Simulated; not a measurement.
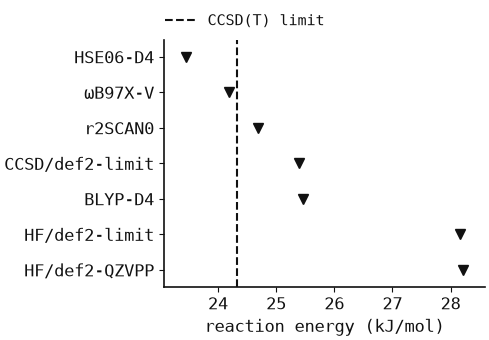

Electronic reaction energy of CH₇FGeSi ([CH3][GeH]([F])[SiH3]) + CH₇BSi (CB[SiH3]) → CH₉BSi₂ (CB([SiH3])[SiH3]) + CH₅FGe ([CH3][GeH2][F]) (SMILES in brackets) at several levels (functionals in def2-TZVPP unless a basis is named), isolated molecules at PBE0-D4 triple-zeta geometries, minima by their frequencies, no zero-point or thermal terms. The line is frozen-core CCSD(T) at the basis limit (MP2 extrapolated from triple and quadruple zeta, plus CCSD(T) less MP2 in a smaller set). No dispersion term is added to r2SCAN0.

Q: Which level comes closest to the line (CCSD(T) limit), and which misses most?

A: Closest ωB97X-V (24.2 kJ/mol), against 24.3 kJ/mol; farthest HF/def2-QZVPP (28.2 kJ/mol).

Q: What range do the values span, the line included?

A: From 23.4 kJ/mol (HSE06-D4) to 28.2 kJ/mol (HF/def2-QZVPP).

Note: no scalar relativity up to krypton; outer-core shells are correlated without core-valence functions, which makes the correlated values less sure.
